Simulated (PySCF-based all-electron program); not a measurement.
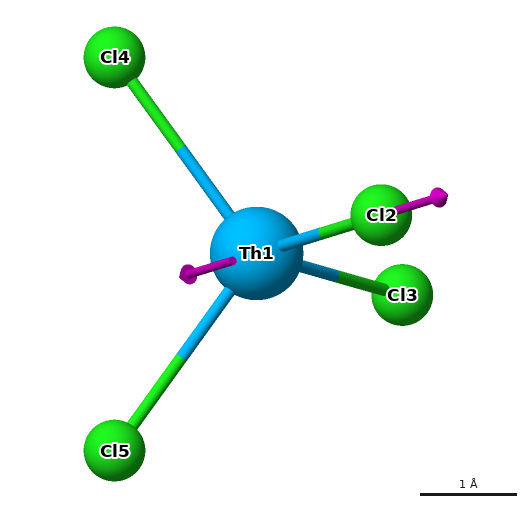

Arrows show the forces on the atoms, 0.2 Å of arrow for 1 eV/Å; forces under a tenth of the largest aren't drawn. The species is neutral and a spin singlet. Level of theory: r2SCAN, all-electron, scalar-relativistic (Koelling-Harmon), large uncontracted Gaussian sets (PySCF-based all-electron program).

Which bond do the forces act along most?

Th1–Cl2, now 2.322 Å: the forces push its atoms apart, so a first step downhill lengthens it.

List the force components in the frame of the picture (x right, y up, z towards the viewer), in eV/Å.

```
atom     Fx     Fy     Fz
 Th1  −2.83  −0.87  −4.06
 Cl2   2.70   0.83   3.87
 Cl3   0.05   0.01   0.06
 Cl4   0.04   0.03   0.06
 Cl5   0.04   0.00   0.07
```
